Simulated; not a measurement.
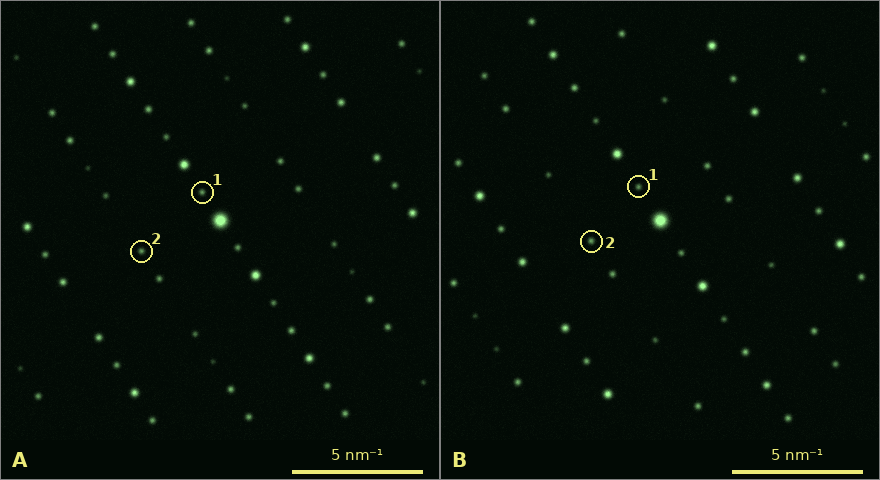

Kinematic electron diffraction patterns (120 kV, B = 0.5 Å², same scale) along [011] of the run's own cell, for the start and the end of one relaxation of RuPb3 with DFT PBE, scalar-relativistic, plane waves, PAW. k mesh 6×6×10. The start is a generated model structure, and the relaxation ends in the nearest stationary point of its symmetry, not necessarily the ground state. Spot 1 is -1 0 0 and spot 2 is 0 -1 1 in both.

Start structure:

```
CELL_PARAMETERS angstrom
7.62879 0.00000 0.00000
-3.81439 6.60672 0.00000
0.00000 0.00000 4.32033
ATOMIC_POSITIONS crystal
Ru 0.33333 0.66667 0.25000
Ru 0.66667 0.33333 0.75000
Pb 0.81066 0.62131 0.25000
Pb 0.18934 0.81066 0.75000
Pb 0.37869 0.18934 0.25000
Pb 0.18934 0.37869 0.75000
Pb 0.81066 0.18934 0.25000
Pb 0.62131 0.81066 0.75000
```

Which pattern belongs to the start structure, and which to the relaxed one?

Answer. B is the start: its cell gives d(1) = 6.607 Å, d(2) = 3.616 Å and an angle of 74.1°. A is the relaxed structure, with d(1) = 7.893 Å (+19.5 %), d(2) = 3.080 Å (-14.8 %) and 78.8°.

What did the relaxation do to the structure and the energy?

Answer. The volume changed by +10.5 % to 30.08 Å³ an atom; with the mean shift removed, the atoms moved by up to 0.05 Å relative to the cell; the space group stayed P6_3/mmc (No. 194); the free energy fell by 130 meV an atom. Relaxed cell: a = 9.114 Å, b = 9.114 Å, c = 3.345 Å, α = 90.00°, β = 90.00°, γ = 120.00°.

The PBE cell relaxation behind this (8 atoms in its input) took 11 min of wall time on one thread of Arm Neoverse V2, with a peak memory of 0.82 GiB. Command: `dft run input.yaml --threads 1 --pin off --max-ram 2560MiB --backend cpu --events-out ev --progress --plain --runs-dir out`. The host was shared, and the program was a development build.
